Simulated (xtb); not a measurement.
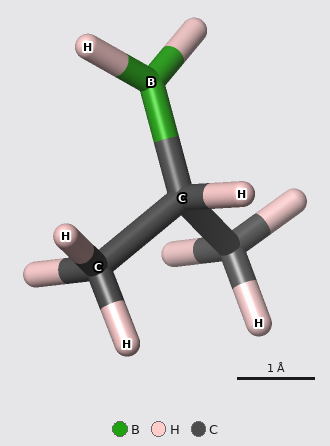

**Figure 1.** The structure (stick view, seen at a tilt). Bond lengths as drawn: B–C 1.57 Å, B–H 1.17 Å, C–C 1.53 Å and C–H 1.09 to 1.10 Å.

C3H9B: single-point calculation

- system: C3H9B (BH2(iPr))
- method: GFN2-xTB (xtb 6.7.1)

The geometry comes from this level: GFN2-xTB.

The input (mol.coord)
```
$coord
      2.205159209348      2.206330839546     -0.123058965236  b
      3.181353930807      2.888748737670      1.739360616889  h
      2.534443986564      3.323121184677     -2.000256205655  h
      0.585134797229     -0.287427343556     -0.130466691644  c
     -1.398907558277     -0.462737236137     -2.235640491739  c
     -0.622740347109     -0.977158481783      2.412348781652  c
      2.013578774834     -1.753703638175     -0.530332739615  h
     -0.552026795526     -0.103141251882     -4.071962956082  h
     -2.882966175729      0.926116979157     -1.927293879983  h
     -2.268294959172     -2.327802434837     -2.273680678627  h
     -1.513217091555     -2.830942015518      2.324325338767  h
      0.784576492422     -1.002197352934      3.908482749041  h
     -2.066094263837      0.400773116511      2.908156224970  h
$end
```

Machine: 1 thread of Intel Xeon @ 2.50GHz (Skylake/Cascade Lake), 189 GiB of memory available, shared host.

Run as:
```bash
xtb mol.coord --iterations 250 --gfn 2 -P 1 | tee out.txt
```

Log
```
* xtb version 6.7.1
   ID    Z sym.   atoms
    1    5 b      1
    2    1 h      2, 3, 7-13
    3    6 c      4-6

           -------------------------------------------------
          |                Calculation Setup                |
           -------------------------------------------------

          program call               : xtb mol.coord --iterations 250 --gfn 2 -P 1
          coordinate file            : mol.coord
          omp threads                :                     1

           -------------------------------------------------
          |                 G F N 2 - x T B                 |
           -------------------------------------------------

      * Hamiltonian:
        H0-scaling (s, p, d)           1.850000    2.230000    2.230000
        zeta-weighting                 0.500000
      * Dispersion:
        s8                             2.700000
        a1                             0.520000
        a2                             5.000000
        s9                             5.000000
      * Repulsion:
        kExp                           1.500000    1.000000
        rExp                           1.000000
      * Coulomb:
        alpha                          2.000000
        third order                    shell-resolved
        anisotropic                    true
        a3                             3.000000
        a5                             4.000000
        cn-shift                       1.200000
        cn-exp                         4.000000
        max-rad                        5.000000

          ...................................................
          :                      SETUP                      :
          :.................................................:
          :  # basis functions                  25          :
          :  # atomic orbitals                  25          :
          :  # shells                           17          :
          :  # electrons                        24          :
          :  max. iterations                   250          :
          :  Hamiltonian                  GFN2-xTB          :
          :  restarted?                      false          :
          :  GBSA solvation                  false          :
          :  PC potential                    false          :
          :  electronic temp.          300.0000000     K    :
          :  accuracy                    1.0000000          :
          :  -> integral cutoff          0.2500000E+02      :
          :  -> integral neglect         0.1000000E-07      :
          :  -> SCF convergence          0.1000000E-05 Eh   :
          :  -> wf. convergence          0.1000000E-03 e    :
          :  Broyden damping             0.4000000          :
          :  net charge                          0          :
          :  unpaired electrons                  0          :
          ...................................................

 iter      E             dE          RMSdq      gap      omega  full diag
   1    -12.2333458 -0.122333E+02  0.696E+00    5.69       0.0  T
   2    -12.3946459 -0.161300E+00  0.479E+00    3.16       1.0  T
   3    -12.3977649 -0.311899E-02  0.228E+00    4.32       1.0  T
   4    -12.3999889 -0.222407E-02  0.721E-01    3.70       1.0  T
   5    -12.4062935 -0.630456E-02  0.234E-01    4.11       1.0  T
   6    -12.4064498 -0.156309E-03  0.560E-02    4.03       1.0  T
   7    -12.4064566 -0.680462E-05  0.130E-02    4.03       2.1  T
   8    -12.4064566 -0.224253E-07  0.717E-03    4.02       3.9  T
   9    -12.4064567 -0.224973E-07  0.141E-03    4.02      19.7  T
  10    -12.4064567 -0.103199E-07  0.925E-04    4.02      30.0  T
  11    -12.4064567 -0.142223E-07  0.674E-05    4.02     411.7  T

   *** convergence criteria satisfied after 11 iterations ***

         #    Occupation            Energy/Eh            Energy/eV
      -------------------------------------------------------------
         1        2.0000           -0.6080142             -16.5449
       ...           ...                  ...                  ...
         6        2.0000           -0.4762728             -12.9600
         7        2.0000           -0.4731475             -12.8750
         8        2.0000           -0.4567053             -12.4276
         9        2.0000           -0.4353346             -11.8461
        10        2.0000           -0.4294879             -11.6870
        11        2.0000           -0.4194521             -11.4139
        12        2.0000           -0.3984225             -10.8416 (HOMO)
        13                         -0.2505481              -6.8178 (LUMO)
        14                          0.1089646               2.9651
        15                          0.1098857               2.9901
        16                          0.1457235               3.9653
        17                          0.1746793               4.7533
       ...                                ...                  ...
        25                          0.4007246              10.9043
      -------------------------------------------------------------
                  HL-Gap            0.1478744 Eh            4.0239 eV
             Fermi-level           -0.3244853 Eh           -8.8297 eV

 SCC (total)                   0 d,  0 h,  0 min,  0.011 sec
 SCC setup                      ...        0 min,  0.000 sec (  1.475%)
 Dispersion                     ...        0 min,  0.000 sec (  0.954%)
 classical contributions        ...        0 min,  0.000 sec (  0.320%)
 integral evaluation            ...        0 min,  0.001 sec ( 12.325%)
 iterations                     ...        0 min,  0.006 sec ( 50.427%)
 molecular gradient             ...        0 min,  0.004 sec ( 31.801%)
 printout                       ...        0 min,  0.000 sec (  2.384%)

         :::::::::::::::::::::::::::::::::::::::::::::::::::::
         ::                     SUMMARY                     ::
         :::::::::::::::::::::::::::::::::::::::::::::::::::::
         :: total energy             -12.226229931681 Eh    ::
         :: gradient norm              0.000675890608 Eh/a0 ::
         :: HOMO-LUMO gap              4.023867312168 eV    ::
         ::.................................................::
         :: SCC energy               -12.406449885987 Eh    ::
         :: -> isotropic ES            0.020371300609 Eh    ::
         :: -> anisotropic ES          0.006609750342 Eh    ::
         :: -> anisotropic XC          0.005631258458 Eh    ::
         :: -> dispersion             -0.005876046504 Eh    ::
         :: repulsion energy           0.180219954307 Eh    ::
         :: add. restraining           0.000000000000 Eh    ::
         :: total charge              -0.000000000000 e     ::
         :::::::::::::::::::::::::::::::::::::::::::::::::::::

           -------------------------------------------------
          |                Property Printout                |
           -------------------------------------------------

    * Orbital Energies and Occupations

         #    Occupation            Energy/Eh            Energy/eV
      -------------------------------------------------------------
         1        2.0000           -0.6080142             -16.5449
         2        2.0000           -0.5799292             -15.7807
         3        2.0000           -0.5484811             -14.9249
         4        2.0000           -0.5058548             -13.7650
         5        2.0000           -0.4964406             -13.5088
         6        2.0000           -0.4762728             -12.9600
         7        2.0000           -0.4731475             -12.8750
         8        2.0000           -0.4567053             -12.4276
         9        2.0000           -0.4353346             -11.8461
        10        2.0000           -0.4294879             -11.6870
        11        2.0000           -0.4194521             -11.4139
        12        2.0000           -0.3984225             -10.8416 (HOMO)
        13                         -0.2505481              -6.8178 (LUMO)
        14                          0.1089646               2.9651
        15                          0.1098857               2.9901
        16                          0.1457235               3.9653
        17                          0.1746793               4.7533
        18                          0.1825386               4.9671
        19                          0.2092633               5.6943
        20                          0.2332019               6.3457
        21                          0.2580672               7.0224
        22                          0.2749441               7.4816
        23                          0.3089329               8.4065
       ...                                ...                  ...
        25                          0.4007246              10.9043
      -------------------------------------------------------------
                  HL-Gap            0.1478744 Eh            4.0239 eV
             Fermi-level           -0.3244853 Eh           -8.8297 eV

     #   Z          covCN         q      C6AA      α(0)
     1   5 b        2.780     0.241    17.719     7.038
     2   1 h        0.939    -0.090     5.230     3.576
     3   1 h        0.939    -0.090     5.221     3.572
     4   6 c        3.771    -0.087    22.192     6.713
     5   6 c        3.753    -0.104    22.550     6.772
     6   6 c        3.753    -0.104    22.547     6.771
     7   1 h        0.923     0.050     2.325     2.385
     8   1 h        0.925     0.032     2.560     2.502
     9   1 h        0.925     0.030     2.584     2.514
    10   1 h        0.925     0.030     2.581     2.513
    11   1 h        0.925     0.031     2.579     2.511
    12   1 h        0.925     0.032     2.559     2.502
    13   1 h        0.925     0.030     2.586     2.515

 Mol. C6AA /au·bohr⁶  :       1161.104208
 Mol. C8AA /au·bohr⁸  :      24744.362273
 Mol. α(0) /au        :         51.882634

Wiberg/Mayer (AO) data.
largest (>0.10) Wiberg bond orders for each atom

 ---------------------------------------------------------------------------
     #   Z sym  total        # sym  WBO       # sym  WBO       # sym  WBO
 ---------------------------------------------------------------------------
     1   5 b    3.129 --     4 c    1.057     3 h    0.981     2 h    0.981
     2   1 h    0.992 --     1 b    0.981
     3   1 h    0.992 --     1 b    0.981
     4   6 c    3.975 --     1 b    1.057     5 c    1.002     6 c    1.001
                             7 h    0.913
     5   6 c    3.997 --     4 c    1.002     9 h    0.989     8 h    0.988
                            10 h    0.987
     6   6 c    3.997 --     4 c    1.001    13 h    0.989    12 h    0.988
                            11 h    0.987
     7   1 h    0.998 --     4 c    0.913
     8   1 h    0.999 --     5 c    0.988
     9   1 h    0.999 --     5 c    0.989
    10   1 h    0.999 --     5 c    0.987
    11   1 h    0.999 --     6 c    0.987
    12   1 h    0.999 --     6 c    0.988
    13   1 h    0.999 --     6 c    0.989
 ---------------------------------------------------------------------------

Topologies differ in total number of bonds
Writing topology from bond orders to xtbtopo.mol

molecular dipole:
                 x           y           z       tot (Debye)
 q only:        0.019      -0.093      -0.014
   full:       -0.040      -0.223      -0.018       0.578
molecular quadrupole (traceless):
                xx          xy          yy          xz          yz          zz
 q only:        0.300      -0.818      -0.180      -0.178       0.133      -0.120
  q+dip:       -0.225      -0.995       0.114      -0.056       0.161       0.111
   full:        0.646      -2.032      -0.079      -0.466       0.413      -0.567

           -------------------------------------------------
          | TOTAL ENERGY              -12.226229931681 Eh   |
          | GRADIENT NORM               0.000675890608 Eh/α |
          | HOMO-LUMO GAP               4.023867312168 eV   |
           -------------------------------------------------

------------------------------------------------------------------------
------------------------------------------------------------------------
 total:
 *  cpu-time:     0 d,  0 h,  0 min,  0.032 sec
 * ratio c/w:     0.996 speedup
 SCF:
 *  cpu-time:     0 d,  0 h,  0 min,  0.011 sec
 * ratio c/w:     0.993 speedup
```

Standard error
```
normal termination of xtb
```

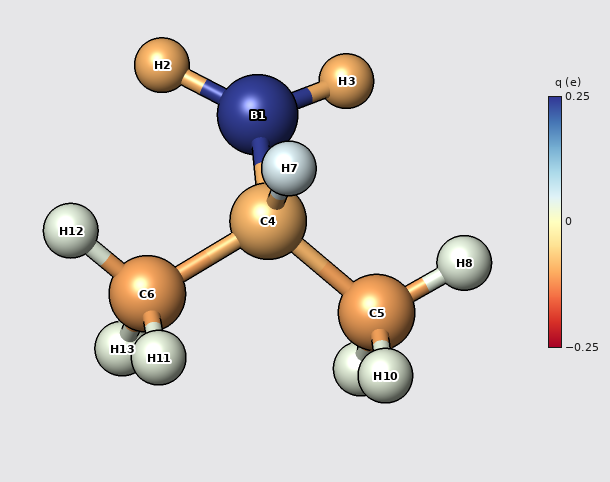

**Figure 2.** Mulliken charges, as the colour of each atom (ball-and-stick view, seen at a tilt; atoms are numbered from 1 in the order of the input). By element: B +0.24, H −0.09 to +0.05 and C −0.10 to −0.09 e.

Key numbers

- outcome: converged
- electrons treated: 24
- total energy: −12.226230 hartree
- dispersion energy: −0.005876 hartree
- basis functions: 25
- HOMO: −10.84 eV
- LUMO: −6.82 eV
- dipole moment: 0.58 D
- peak memory: 0.072 GiB
